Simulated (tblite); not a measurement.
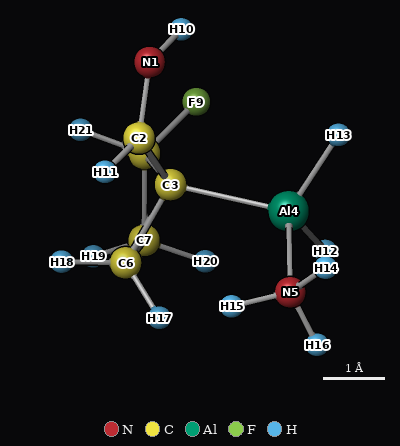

Fig. 1: The input geometry (ball-and-stick view, seen at a tilt; atoms are numbered from 1 in the order of the input). Sticks mark near contacts.

## C$_{5}$H$_{12}$AlFN$_{2}$: geometry relaxation (part 1 of 2)

C$_{5}$H$_{12}$AlFN$_{2}$, computed with GFN2-xTB geometry optimisation, gas phase (tblite 0.8.0).

It belongs to a series of runs on one base structure; here: H on C replaced by CH=NH.

### Output
```
step      E/eV     max force
  0    -773.08491    2.415
  1    -773.30413    1.783
  2    -773.49305    0.899
  3    -773.58824    1.210
  4    -773.64394    0.486
  5    -773.67208    0.349
  6    -773.69380    0.358
  7    -773.70918    0.384
  8    -773.72192    0.248
  9    -773.73120    0.237
 10    -773.74131    0.204
 11    -773.75293    0.311
 12    -773.76718    0.462
 13    -773.78289    0.477
 14    -773.79771    0.315
 15    -773.80948    0.241
 16    -773.82048    0.265
 17    -773.83507    0.436
 18    -773.85458    0.566
 19    -773.88071    0.540
 20    -773.91531    0.546
 21    -773.95701    0.569
 22    -773.99985    0.594
 23    -774.03282    0.458
 24    -774.04680    0.615
 25    -774.06252    0.396
 26    -774.07599    0.255
 27    -774.08646    0.188
 28    -774.09208    0.166
 29    -774.09657    0.156
 30    -774.10040    0.133
 31    -774.10493    0.158
 32    -774.11022    0.184
 33    -774.11614    0.227
 34    -774.12208    0.211
 35    -774.12718    0.161
 36    -774.13105    0.146
 37    -774.13451    0.135
 38    -774.13820    0.166
 39    -774.14210    0.148
 40    -774.14578    0.127
 41    -774.14865    0.140
 42    -774.15078    0.109
 43    -774.15263    0.107
 44    -774.15461    0.090
 45    -774.15665    0.120
 46    -774.15875    0.144
 47    -774.16112    0.118
 48    -774.16411    0.129
 49    -774.16777    0.127
 50    -774.17146    0.120
 51    -774.17438    0.124
 52    -774.17641    0.100
 53    -774.17801    0.101
 54    -774.17957    0.095
 55    -774.18108    0.098
 56    -774.18243    0.083
 57    -774.18359    0.076
 58    -774.18465    0.072
 59    -774.18565    0.068
 60    -774.18658    0.063
 61    -774.18735    0.061
 62    -774.18799    0.056
 63    -774.18866    0.073
 64    -774.18960    0.075
 65    -774.19095    0.108
 66    -774.19248    0.100
 67    -774.19373    0.081
 68    -774.19456    0.071
 69    -774.19515    0.058
 70    -774.19568    0.060
 71    -774.19605    0.034
 72    -774.19627    0.028
 73    -774.19642    0.032
 74    -774.19656    0.036
 75    -774.19670    0.024
 76    -774.19685    0.030
 77    -774.19702    0.035
 78    -774.19725    0.057
 79    -774.19751    0.060
 80    -774.19775    0.037
 81    -774.19794    0.037
 82    -774.19811    0.031
 83    -774.19830    0.045
 84    -774.19861    0.054
 85    -774.19912    0.061
 86    -774.19992    0.065
 87    -774.20095    0.067
 88    -774.20206    0.089
 89    -774.20322    0.091
 90    -774.20435    0.068
 91    -774.20532    0.087
 92    -774.20601    0.066
 93    -774.20670    0.090
 94    -774.20722    0.059
 95    -774.20784    0.050
 96    -774.20849    0.060
 97    -774.20946    0.056
 98    -774.21016    0.107
 99    -774.21070    0.076
100    -774.21132    0.063
101    -774.21259    0.063
102    -774.21345    0.066
103    -774.21472    0.094
104    -774.21560    0.075
105    -774.21625    0.106
106    -774.21709    0.070
107    -774.21773    0.070
108    -774.21888    0.072
109    -774.21945    0.068
110    -774.22096    0.107
111    -774.22252    0.102
112    -774.22356    0.205
113    -774.22542    0.120
114    -774.22694    0.081
115    -774.22900    0.109
116    -774.23018    0.099
117    -774.23090    0.076
118    -774.23139    0.052
119    -774.23187    0.046
120    -774.23251    0.087
121    -774.23331    0.075
122    -774.23408    0.052
123    -774.23577    0.110
124    -774.23649    0.090
125    -774.23800    0.086
126    -774.23936    0.104
127    -774.24022    0.079
128    -774.24100    0.091
129    -774.24170    0.075
130    -774.24233    0.054
131    -774.24298    0.058
132    -774.24399    0.058
133    -774.24474    0.047
134    -774.24534    0.047
135    -774.24560    0.084
136    -774.24591    0.038
137    -774.24612    0.024
138    -774.24633    0.031
139    -774.24653    0.052
140    -774.24669    0.039
141    -774.24681    0.025
142    -774.24694    0.024
143    -774.24708    0.024
144    -774.24721    0.030
145    -774.24735    0.028
146    -774.24752    0.027
147    -774.24769    0.030
148    -774.24786    0.036
149    -774.24802    0.037
150    -774.24817    0.019
151    -774.24829    0.016
152    -774.24838    0.025
153    -774.24845    0.021
154    -774.24852    0.036
155    -774.24860    0.018
156    -774.24868    0.016
157    -774.24873    0.018
158    -774.24877    0.016
159    -774.24882    0.014
160    -774.24886    0.014
161    -774.24890    0.012
162    -774.24893    0.012
163    -774.24897    0.013
164    -774.24900    0.016
165    -774.24905    0.018
166    -774.24912    0.019
167    -774.24920    0.018
168    -774.24930    0.021
169    -774.24941    0.022
170    -774.24952    0.029
171    -774.24964    0.032
172    -774.24975    0.026
173    -774.24985    0.027
174    -774.24993    0.022
175    -774.25000    0.018
176    -774.25006    0.015
177    -774.25012    0.014
178    -774.25017    0.015
179    -774.25020    0.013
180    -774.25023    0.015
181    -774.25025    0.014
182    -774.25028    0.013
183    -774.25030    0.012
184    -774.25034    0.012
185    -774.25037    0.012
186    -774.25041    0.014
187    -774.25045    0.013
188    -774.25050    0.014
189    -774.25054    0.016
190    -774.25058    0.013
191    -774.25062    0.014
192    -774.25065    0.013
193    -774.25067    0.008
```

### Trajectory as extended XYZ (Å, eV, eV/Å), 11 of the 194 frames kept, from step=0 to step=193
```
21
Properties=species:S:1:pos:R:3:forces:R:3 step=0 energy=-773.08491
N     0.1047    2.7218    0.7713    0.0840   0.1170   0.3350
C     0.1279    1.4921    1.0942   -0.1530   0.9640  -0.8250
C    -0.3109    0.3967    0.2229    0.3510   0.4900   1.0600
Al    1.0580   -0.0802   -1.1516   -1.0830   0.7370  -2.0290
N     2.4594   -0.9351   -0.1121    0.6450  -0.3750   0.4240
C    -0.7675   -0.8921    0.8984    1.0740  -0.9330  -0.3970
C    -1.8055   -0.9874   -0.2146   -1.1150  -0.7660   0.7340
C    -1.7279    0.5128   -0.2798   -0.1540   0.1400   0.1310
F    -1.9042    1.0841   -1.4971   -0.3590   0.4220  -0.3730
H    -0.2732    2.9882   -0.1606    0.2700  -0.7190   0.6630
H     0.5112    1.2202    2.0789    0.0850   0.2590   0.0130
H     0.4866   -1.1343   -2.2242    0.4350  -0.0570   0.4590
H     1.6420    1.2017   -1.8360    0.2890  -0.1600   0.2580
H     3.3172   -0.3604   -0.2543   -0.6080  -0.5880   0.3480
H     2.1929   -1.0057    0.8898    0.5180   0.1100  -0.5560
H     2.6049   -1.8917   -0.4792    0.1230   0.5210   0.2500
H    -0.0071   -1.6919    0.8211   -0.3330  -0.1360   0.6260
H    -1.1533   -0.7236    1.9075   -0.0130  -0.4050  -0.1840
H    -2.7705   -1.3858    0.1470    0.2340  -0.1310  -0.6790
H    -1.4073   -1.4699   -1.1321   -0.4080   0.2980   0.6750
H    -2.3862    0.9577    0.5101    0.1210   0.2080  -0.9330
21
Properties=species:S:1:pos:R:3:forces:R:3 step=19 energy=-773.88071
N     0.1546    2.7138    0.8716    0.0830   0.0010   0.0710
C     0.1562    1.4904    1.1984   -0.2740  -0.0790   0.1370
C    -0.3352    0.3766    0.3902    0.0900  -0.0900  -0.3100
Al    0.8812    0.0948   -1.2708   -0.0210  -0.1120  -0.5280
N     2.3915   -0.8282   -0.2047    0.2020  -0.0280   0.1710
C    -0.7815   -0.9841    0.9581   -0.1110  -0.0320   0.0940
C    -1.9144   -0.9826   -0.0692    0.0430   0.0600  -0.1660
C    -1.6826    0.5010   -0.3187    0.1310   0.0000   0.0100
F    -1.5096    0.8044   -1.6927    0.1190  -0.0150   0.1850
H    -0.2518    2.8900   -0.0523    0.0160  -0.0540   0.0900
H     0.5942    1.2326    2.1656    0.0290   0.1210  -0.0090
H     0.6531   -1.1538   -2.1710   -0.2560  -0.0750   0.0720
H     1.7185    1.2202   -1.9158   -0.1180   0.2340   0.1320
H     3.2491   -0.3053   -0.3202    0.1660   0.2750  -0.1580
H     2.2362   -0.8880    0.7940   -0.1070  -0.0480   0.2670
H     2.5840   -1.7635   -0.5454   -0.0970  -0.1530  -0.1110
H    -0.0945   -1.8241    0.8572    0.1530  -0.0620  -0.0120
H    -1.1376   -0.9516    1.9810   -0.0900   0.0900   0.2680
H    -2.8987   -1.3311    0.2399    0.0220   0.1600   0.0070
H    -1.5961   -1.4957   -0.9745   -0.0680  -0.2130  -0.0640
H    -2.4253    1.2012    0.0788    0.0880   0.0200  -0.1470
21
Properties=species:S:1:pos:R:3:forces:R:3 step=39 energy=-774.14210
N     0.1107    2.6438    1.0365   -0.0010  -0.0460  -0.0150
C     0.1148    1.4078    1.3124   -0.0240  -0.0260   0.0220
C    -0.2664    0.2978    0.4412    0.1100   0.0060  -0.0470
Al    0.8051    0.0319   -1.3424    0.0610  -0.0210  -0.0410
N     2.4479   -0.7224   -0.2756    0.0030   0.0000  -0.0240
C    -0.8349   -1.0225    1.0058    0.0370   0.0940   0.0420
C    -1.9433   -0.9384   -0.0504   -0.0300   0.0560   0.0090
C    -1.4991    0.4622   -0.4153    0.0380   0.0590  -0.0640
F    -1.0989    0.5668   -1.8115   -0.0070   0.0090   0.0670
H    -0.2202    2.8454    0.0911   -0.0110   0.0160  -0.0130
H     0.4993    1.1551    2.3012   -0.0290  -0.0730   0.0290
H     0.5944   -1.3130   -2.1200   -0.0050   0.0060   0.0460
H     1.3972    1.3423   -1.9291    0.0520  -0.0580  -0.0140
H     3.2517   -0.1342   -0.4727   -0.0170  -0.0130   0.0190
H     2.3257   -0.7797    0.7337    0.0720   0.0400  -0.0560
H     2.6337   -1.6570   -0.6291    0.0470   0.0400  -0.0070
H    -0.1915   -1.9048    0.9356   -0.0310   0.0410  -0.0210
H    -1.2076   -0.9320    2.0249   -0.0260  -0.0350   0.0680
H    -2.9596   -1.0185    0.3196   -0.1390  -0.0500   0.0020
H    -1.7915   -1.6153   -0.8876    0.0010  -0.0750  -0.0210
H    -2.1764    1.3014   -0.2689   -0.0980   0.0300   0.0180
21
Properties=species:S:1:pos:R:3:forces:R:3 step=58 energy=-774.18465
N     0.0866    2.5889    1.1569    0.0590   0.0260  -0.0250
C     0.0635    1.3429    1.3721   -0.0400   0.0250   0.0200
C    -0.2726    0.2651    0.4401    0.0180   0.0010   0.0430
Al    0.8278   -0.0557   -1.3277    0.0100  -0.0230   0.0220
N     2.5845   -0.6371   -0.3634   -0.0220   0.0040   0.0110
C    -0.9266   -1.0099    1.0226    0.0250   0.0090   0.0090
C    -2.0222   -0.8875   -0.0451    0.0090  -0.0590   0.0400
C    -1.4882    0.4729   -0.4463    0.0220  -0.0160  -0.0220
F    -1.0585    0.5138   -1.8258    0.0070   0.0070   0.0000
H    -0.1597    2.8439    0.1989   -0.0180  -0.0060  -0.0230
H     0.3470    1.0398    2.3819    0.0190  -0.0320  -0.0200
H     0.5700   -1.4511   -1.9800    0.0030  -0.0590   0.0140
H     1.4528    1.1708   -2.0519   -0.0150   0.0200   0.0000
H     3.3109    0.0227   -0.6247   -0.0210   0.0230   0.0040
H     2.5374   -0.6733    0.6513    0.0300   0.0040   0.0220
H     2.8520   -1.5553   -0.7050   -0.0060   0.0090  -0.0110
H    -0.3344   -1.9269    0.9765   -0.0120   0.0160  -0.0410
H    -1.2969   -0.8787    2.0412   -0.0050  -0.0170  -0.0340
H    -3.0480   -0.9056    0.3158   -0.0390   0.0230  -0.0130
H    -1.9030   -1.6083   -0.8519    0.0000  -0.0030  -0.0400
H    -2.1313    1.3455   -0.3360   -0.0250   0.0500   0.0440
21
Properties=species:S:1:pos:R:3:forces:R:3 step=77 energy=-774.19702
N     0.1368    2.5662    1.1552    0.0050   0.0090   0.0030
C     0.0689    1.3231    1.3850    0.0300   0.0030  -0.0170
C    -0.2953    0.2552    0.4571    0.0210  -0.0150  -0.0160
Al    0.8206   -0.1063   -1.2867   -0.0120   0.0020  -0.0070
N     2.6109   -0.5805   -0.3434   -0.0130   0.0070   0.0020
C    -0.9630   -1.0255    1.0063   -0.0090  -0.0080   0.0000
C    -2.0589   -0.8652   -0.0562   -0.0140  -0.0230   0.0000
C    -1.4927    0.4859   -0.4470   -0.0140  -0.0140   0.0290
F    -1.0431    0.5058   -1.8209    0.0030  -0.0030  -0.0020
H    -0.1199    2.8174    0.1981    0.0010  -0.0080   0.0040
H     0.3655    1.0114    2.3882   -0.0150   0.0010  -0.0030
H     0.5617   -1.5462   -1.8447   -0.0030  -0.0020  -0.0050
H     1.4362    1.0826   -2.0852    0.0010  -0.0010  -0.0080
H     3.2508    0.1412   -0.6618    0.0100   0.0130   0.0130
H     2.6805   -0.6434    0.6687   -0.0130  -0.0070   0.0100
H     2.9069   -1.4651   -0.7442    0.0150   0.0050   0.0030
H    -0.3787   -1.9444    0.9179    0.0080   0.0090  -0.0130
H    -1.3287   -0.9326    2.0290   -0.0030   0.0110   0.0050
H    -3.0863   -0.8576    0.3033    0.0010   0.0160   0.0060
H    -1.9623   -1.5787   -0.8737   -0.0040  -0.0020  -0.0100
H    -2.1190    1.3737   -0.3455    0.0030   0.0070   0.0050
21
Properties=species:S:1:pos:R:3:forces:R:3 step=96 energy=-774.20849
N     0.2618    2.4986    1.1076    0.0220  -0.0020   0.0150
C     0.1314    1.2627    1.3571   -0.0240   0.0150  -0.0180
C    -0.2909    0.2121    0.4377    0.0180  -0.0140  -0.0500
Al    0.8094   -0.1655   -1.3208   -0.0150  -0.0230   0.0170
N     2.6028   -0.4620   -0.2991   -0.0500  -0.0310  -0.0090
C    -0.9795   -1.0615    0.9772   -0.0260  -0.0090  -0.0170
C    -2.1161   -0.8335   -0.0300   -0.0250  -0.0020  -0.0230
C    -1.4952    0.4878   -0.4433   -0.0330  -0.0100   0.0340
F    -1.0691    0.4713   -1.8240    0.0070  -0.0160  -0.0120
H     0.0121    2.7446    0.1465    0.0010  -0.0070   0.0250
H     0.4142    0.9496    2.3642   -0.0050   0.0060  -0.0170
H     0.5505   -1.6318   -1.7966    0.0110   0.0030   0.0250
H     1.4036    0.9547   -2.2207    0.0200   0.0400   0.0140
H     3.1560    0.3825   -0.4202   -0.0100   0.0140   0.0110
H     2.5523   -0.6689    0.6956    0.0100  -0.0170  -0.0070
H     3.0840   -1.2264   -0.7615    0.0180   0.0120  -0.0230
H    -0.4291   -1.9923    0.8193    0.0140   0.0090   0.0120
H    -1.2955   -1.0036    2.0185    0.0090   0.0290   0.0110
H    -3.1205   -0.7604    0.3861    0.0410   0.0040  -0.0060
H    -2.1138   -1.5466   -0.8550    0.0050   0.0110   0.0270
H    -2.0773    1.4057   -0.3392    0.0120  -0.0110  -0.0100
```

The GFN2-xTB geometry optimisation behind this (21 atoms in its input) needed 5.4 s (wall time) on one thread of Intel Xeon at 2.5 GHz, with a peak memory of 0.18 GiB. The host was shared with other jobs.
